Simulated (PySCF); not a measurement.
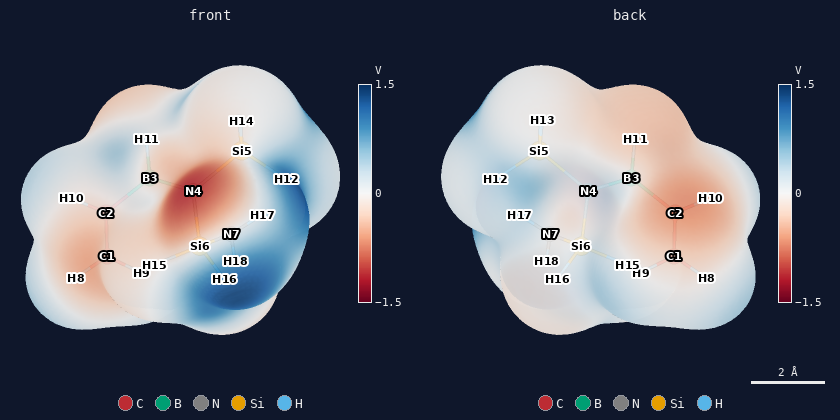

The picture shows: C₂H₁₁BN₂Si₂ (SMILES C=CBN([SiH3])[SiH2]N). The molecular electrostatic potential painted on the density surface at 0.001 e/bohr³, seen from the front and from behind; red is negative and blue positive.

Geometry: GFN2-xTB.

Method: PySCF 2.14.0, CAM-B3LYP/def2-SVPD, SCF density, gas phase.

```csv
atom,x (Å),y (Å),z (Å)
C,2.7660,0.2446,-0.6949
C,2.2340,-0.6986,0.0715
B,0.7926,-1.2811,-0.0480
N,-0.3764,-0.4940,-0.0693
Si,-1.9266,-1.2540,-0.3703
Si,-0.3457,1.2409,0.2270
N,-1.7114,1.6002,1.2139
H,3.7960,0.5608,-0.6124
H,2.1876,0.7343,-1.4624
H,2.8900,-1.1719,0.7986
H,0.6848,-2.4513,-0.1396
H,-2.7505,-0.2989,-1.1237
H,-1.7203,-2.4506,-1.1818
H,-2.5700,-1.5848,0.9059
H,0.7947,1.6260,1.0483
H,-0.3417,1.8903,-1.0970
H,-2.6201,1.2590,0.9461
H,-1.7917,2.5355,1.5766
```

Q: Where is the surface potential most negative and most positive?

A: The most negative region (about −1.0 V, or −23 kcal/mol for a unit charge) lies over N7, the most positive (about +1.3 V, or +30 kcal/mol for a unit charge) over H17 and H18. N7 is a likely acceptor of a hydrogen bond.

Q: What dipole moment does the calculation give?

A: Its dipole moment is 1.65 D.

Time and hardware: the TDDFT CAM-B3LYP/def2-SVPD run behind this (18 atoms in its input) took 3 min (wall time) on one thread of Intel Xeon at 2.5 GHz, with a peak memory of 1.1 GiB. The host was shared with other jobs, which can slow a run.
